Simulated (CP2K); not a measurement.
# C2H8BN (SMILES BN(C)C) at BLYP-D3(BJ)/DZVP-MOLOPT-SR-GTH (core potential)

What is the energy change on altering one bond length of C2H8BN at BLYP-D3(BJ)/DZVP-MOLOPT-SR-GTH (core potential)? 

The results are computed with CP2K 2026.2.

1 further run of the same task is left out (set aside as unsound or not needed).

### 1 The molecule

The species is C2H8BN (12 atoms), meant as a singlet with charge 0. As SMILES, `BN(C)C`. Geometry: relaxed at PBE0-D4/def2-TZVP.

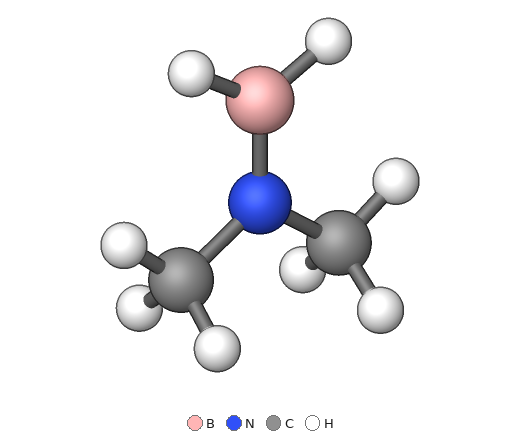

Viewed from a chosen angle; boron pink, nitrogen blue, carbon grey, hydrogen white.

### 2 A single-point energy at BLYP-D3(BJ)/DZVP-MOLOPT-SR-GTH (core potential)

Input file job.inp:

```
&GLOBAL
  PROJECT_NAME job
  RUN_TYPE ENERGY
  PRINT_LEVEL MEDIUM
&END GLOBAL

&FORCE_EVAL
  METHOD Quickstep
  &DFT
    BASIS_SET_FILE_NAME BASIS_MOLOPT
    POTENTIAL_FILE_NAME GTH_POTENTIALS
    CHARGE 0
    MULTIPLICITY 1
    &QS
      METHOD GPW
      EPS_DEFAULT 1.0E-10
    &END QS
    &MGRID
      CUTOFF 400
      REL_CUTOFF 50
      NGRIDS 4
    &END MGRID
    &POISSON
      PERIODIC NONE
      POISSON_SOLVER MULTIPOLE
    &END POISSON
    &SCF
      SCF_GUESS ATOMIC
      EPS_SCF 1.0E-06
      MAX_SCF 100
      ADDED_MOS 3
      &DIAGONALIZATION
        ALGORITHM STANDARD
      &END DIAGONALIZATION
      &MIXING
        METHOD BROYDEN_MIXING
        ALPHA 0.3
        NBUFFER 4
      &END MIXING
    &END SCF
    &XC
      &XC_FUNCTIONAL BLYP
      &END XC_FUNCTIONAL
      &VDW_POTENTIAL
        POTENTIAL_TYPE PAIR_POTENTIAL
        &PAIR_POTENTIAL
          TYPE DFTD3(BJ)
          PARAMETER_FILE_NAME dftd3.dat
          REFERENCE_FUNCTIONAL BLYP
          R_CUTOFF 15
        &END PAIR_POTENTIAL
      &END VDW_POTENTIAL
    &END XC
    &PRINT
      &MOMENTS
        PERIODIC F
        REFERENCE COM
        MAX_MOMENT 1
      &END MOMENTS
      &MO ON
        ENERGIES T
        OCCUPATION_NUMBERS T
        NDIGITS 6
        &EACH
          QS_SCF 0
        &END EACH
        ADD_LAST NUMERIC
      &END MO
      &HIRSHFELD OFF
      &END HIRSHFELD
    &END PRINT
  &END DFT
  &SUBSYS
    &CELL
      ABC [angstrom] 9.8 10.6 10.5
      PERIODIC NONE
    &END CELL
    &COORD
      B     -0.114400     1.570600     0.019700
      N     -0.008500     0.190000     0.004900
      C     -0.578000    -0.663300     1.022900
      C      0.682700    -0.544600    -1.030100
      H      0.389000     2.200100    -0.866100
      H     -0.706400     2.097000     0.918000
      H     -1.301000    -1.362400     0.586800
      H     -1.083500    -0.057600     1.772800
      H      0.201000    -1.257500     1.514800
      H      0.002400    -1.239300    -1.536500
      H      1.089600     0.147000    -1.765500
      H      1.504000    -1.135200    -0.607700
    &END COORD
    &TOPOLOGY
      &CENTER_COORDINATES
      &END CENTER_COORDINATES
    &END TOPOLOGY
    &KIND B
      BASIS_SET DZVP-MOLOPT-SR-GTH-q3
      POTENTIAL GTH-BLYP-q3
    &END KIND
    &KIND N
      BASIS_SET DZVP-MOLOPT-SR-GTH-q5
      POTENTIAL GTH-BLYP-q5
    &END KIND
    &KIND C
      BASIS_SET DZVP-MOLOPT-SR-GTH-q4
      POTENTIAL GTH-BLYP-q4
    &END KIND
    &KIND H
      BASIS_SET DZVP-MOLOPT-SR-GTH-q1
      POTENTIAL GTH-BLYP-q1
    &END KIND
  &END SUBSYS
&END FORCE_EVAL
```

The run is started by

```bash
$ OMP_NUM_THREADS=1 cp2k.psmp -i job.inp > job.out 2>&1
```

Standard output:

```text
CP2K| version string:                                       CP2K version 2026.2
[...]
 GLOBAL| Method name                                                        CP2K
[...]
 GLOBAL| Run type                                                         ENERGY
[...]
 DFT| Spin restricted Kohn-Sham (RKS) calculation                            RKS
 DFT| Multiplicity                                                             1
[...]
 DFT| Charge                                                                   0
[...]
 FUNCTIONAL| BECKE88:
 FUNCTIONAL| LYP:
[...]
 QS| Method:                                                                 GPW
[...]
 QS| Density cutoff [a.u.]:                                                200.0
[...]
 QS| Relative density cutoff [a.u.]:                                        25.0
[...]
                             - Atoms:                                         12
[...]
                             - Spherical basis functions:                     92
[...]
 Number of electrons:                                                         24
[...]
     1 NoMix/Diag. 0.30E+00    0.9     1.15766462       -27.6672676534 -2.77E+01
[...]
    22 Broy./Diag. 0.30E+00    1.1     0.00000034       -28.8414266571  2.24E-07
  *** SCF run converged in    22 steps ***
[...]
  Overlap energy of the core charge distribution:               0.00000697979971
  Self energy of the core charge distribution:                -68.90402136749165
  Core Hamiltonian energy:                                     22.04957329494645
  Hartree energy:                                              27.95399415740698
  Exchange-correlation energy:                                 -9.92529139573702
  Dispersion energy:                                           -0.01568832601568
  Total energy:                                               -28.84142665709121
[...]
                     Mulliken Population Analysis
 #  Atom  Element  Kind  Atomic population                           Net charge
       1     B        1          3.311753                             -0.311753
       2     N        2          4.799215                              0.200785
       3     C        3          4.197027                             -0.197027
       4     C        3          4.196976                             -0.196976
       5     H        4          0.947102                              0.052898
       6     H        4          0.947098                              0.052902
       7     H        4          0.933220                              0.066780
       8     H        4          0.933957                              0.066043
       9     H        4          0.933235                              0.066765
      10     H        4          0.933248                              0.066752
      11     H        4          0.933960                              0.066040
      12     H        4          0.933208                              0.066792
[...]
  Dipole moment [Debye]
    X=  0.1528106E+00 Y= -0.1985272E+01 Z= -0.2097578E-01  Total=      1.9912553
 ENERGY| Total FORCE_EVAL ( QS ) energy [hartree]            -28.841426657091212
[...]
```

Run time: 25 s. Hardware: 1 thread of Arm Neoverse V2, shared host; peak memory 1.2 GiB.

### 3 The distorted shape

Input file molecule.xyz:

```xyz
12

B      0.037249     1.388891    -0.205268
N      0.143149     0.008291    -0.220068
C     -0.426351    -0.845009     0.797932
C      0.834349    -0.726309    -1.255068
H      0.540649     2.018391    -1.091068
H     -0.554751     1.915291     0.693032
H     -1.149351    -1.544109     0.361832
H     -1.083500    -0.057600     1.772800
H      0.352649    -1.439209     1.289832
H      0.154049    -1.421009    -1.761468
H      1.241249    -0.034709    -1.990468
H      1.655649    -1.316909    -0.832668
```

Input file calc.inp:

```
&GLOBAL
    PROJECT calc
    RUN_TYPE ENERGY
    PRINT_LEVEL MEDIUM
&END

&FORCE_EVAL
    METHOD QS
    &DFT
        BASIS_SET_FILE_NAME BASIS_MOLOPT
        POTENTIAL_FILE_NAME GTH_POTENTIALS
        CHARGE 0
        MULTIPLICITY 1
        ! Quickstep
        &QS
            METHOD GPW
            EPS_DEFAULT 1.0E-10
        &END
        &MGRID
            CUTOFF 400
            REL_CUTOFF 50
            NGRIDS 4
        &END
        ! no periodic images
        &POISSON
            PERIODIC NONE
            POISSON_SOLVER MULTIPOLE
        &END
        &SCF
            SCF_GUESS ATOMIC
            EPS_SCF 1.0E-06
            MAX_SCF 100
            ADDED_MOS 5
            &DIAGONALIZATION
                ALGORITHM STANDARD
            &END
            &MIXING
                METHOD PULAY_MIXING
                ALPHA 0.3
                NBUFFER 8
            &END
        &END
        &XC
            &XC_FUNCTIONAL BLYP
            &END
            &VDW_POTENTIAL
                POTENTIAL_TYPE PAIR_POTENTIAL
                &PAIR_POTENTIAL
                    TYPE DFTD3(BJ)
                    PARAMETER_FILE_NAME dftd3.dat
                    REFERENCE_FUNCTIONAL BLYP
                    R_CUTOFF 15
                &END
            &END
        &END
        &PRINT
            &MOMENTS
                PERIODIC F
                REFERENCE COM
                MAX_MOMENT 1
            &END
            &MO ON
                ENERGIES T
                OCCUPATION_NUMBERS T
                NDIGITS 6
                &EACH
                    QS_SCF 0
                &END
                ADD_LAST NUMERIC
            &END
            &HIRSHFELD OFF
            &END
        &END
    &END
    ! structure
    &SUBSYS
        &CELL
            ABC [angstrom] 9.8 10.6 10.8
            PERIODIC NONE
        &END
        &TOPOLOGY
            COORD_FILE_NAME molecule.xyz
            COORD_FILE_FORMAT XYZ
            &CENTER_COORDINATES
            &END
        &END
        &KIND B
            BASIS_SET DZVP-MOLOPT-SR-GTH-q3
            POTENTIAL GTH-BLYP-q3
        &END
        &KIND N
            BASIS_SET DZVP-MOLOPT-SR-GTH-q5
            POTENTIAL GTH-BLYP-q5
        &END
        &KIND C
            BASIS_SET DZVP-MOLOPT-SR-GTH-q4
            POTENTIAL GTH-BLYP-q4
        &END
        &KIND H
            BASIS_SET DZVP-MOLOPT-SR-GTH-q1
            POTENTIAL GTH-BLYP-q1
        &END
    &END
&END
```

The run is started by

```bash
$ OMP_NUM_THREADS=1 cp2k.psmp -i calc.inp -o calc.out
```

Standard output:

```text
CP2K| version string:                                       CP2K version 2026.2
[...]
 GLOBAL| Method name                                                        CP2K
[...]
 GLOBAL| Run type                                                         ENERGY
[...]
 DFT| Spin restricted Kohn-Sham (RKS) calculation                            RKS
 DFT| Multiplicity                                                             1
[...]
 DFT| Charge                                                                   0
[...]
 FUNCTIONAL| BECKE88:
 FUNCTIONAL| LYP:
[...]
 QS| Method:                                                                 GPW
[...]
 QS| Density cutoff [a.u.]:                                                200.0
[...]
 QS| Relative density cutoff [a.u.]:                                        25.0
[...]
                             - Atoms:                                         12
[...]
                             - Spherical basis functions:                     92
[...]
 Number of electrons:                                                         24
[...]
     1 NoMix/Diag. 0.30E+00    1.0     1.16522106       -27.6070432981 -2.76E+01
[...]
    16 Pulay/Diag. 0.30E+00    1.2     0.00000094       -28.8048511362 -6.06E-06
  *** SCF run converged in    16 steps ***
[...]
  Overlap energy of the core charge distribution:               0.00000666166324
  Self energy of the core charge distribution:                -68.90402136749165
  Core Hamiltonian energy:                                     21.83194280300742
  Hartree energy:                                              28.12831551865594
  Exchange-correlation energy:                                 -9.84501858638982
  Dispersion energy:                                           -0.01607616567828
  Total energy:                                               -28.80485113623313
[...]
                     Mulliken Population Analysis
 #  Atom  Element  Kind  Atomic population                           Net charge
       1     B        1          3.314546                             -0.314546
       2     N        2          4.824674                              0.175326
       3     C        3          4.243749                             -0.243749
       4     C        3          4.195761                             -0.195761
       5     H        4          0.947507                              0.052493
       6     H        4          0.951057                              0.048943
       7     H        4          0.937238                              0.062762
       8     H        4          0.848985                              0.151015
       9     H        4          0.937275                              0.062725
      10     H        4          0.932870                              0.067130
      11     H        4          0.933528                              0.066472
      12     H        4          0.932811                              0.067189
[...]
  Dipole moment [Debye]
    X=  0.2035821E+00 Y= -0.1955148E+01 Z= -0.1057059E+00  Total=      1.9685588
 ENERGY| Total FORCE_EVAL ( QS ) energy [hartree]            -28.804851136233129
[...]
```

Run time: 20 s. Hardware: 1 thread of Arm Neoverse V2, shared host; peak memory 1.4 GiB.

### 4 Results

Level: BLYP-D3(BJ)/DZVP-MOLOPT-SR-GTH (core potential).

| quantity | value |
| --- | --- |
| first shape: total energy | -28.84143 Eh |
| first shape: dipole moment | 1.99 D |
| first shape: HOMO energy | -5.92 eV |
| first shape: LUMO energy | -0.27 eV |
| first shape: HOMO–LUMO gap | 5.64 eV |
| first shape: dispersion energy | -41.19 kJ/mol |
| distorted shape: total energy | -28.80485 Eh |
| distorted shape: dipole moment | 1.97 D |
| distorted shape: HOMO energy | -5.94 eV |
| distorted shape: LUMO energy | -0.28 eV |
| distorted shape: HOMO–LUMO gap | 5.66 eV |
| distorted shape: dispersion energy | -42.21 kJ/mol |
| energy change with the C3–H8 bond stretched from 1.088 to 1.415 Å | 0.995 eV |

In words: With the C3–H8 bond stretched from 1.088 to 1.415 Å the energy rises by 1.00 eV (96.0 kJ/mol). The first shape isn't relaxed at this level, so the change isn't measured from a minimum.
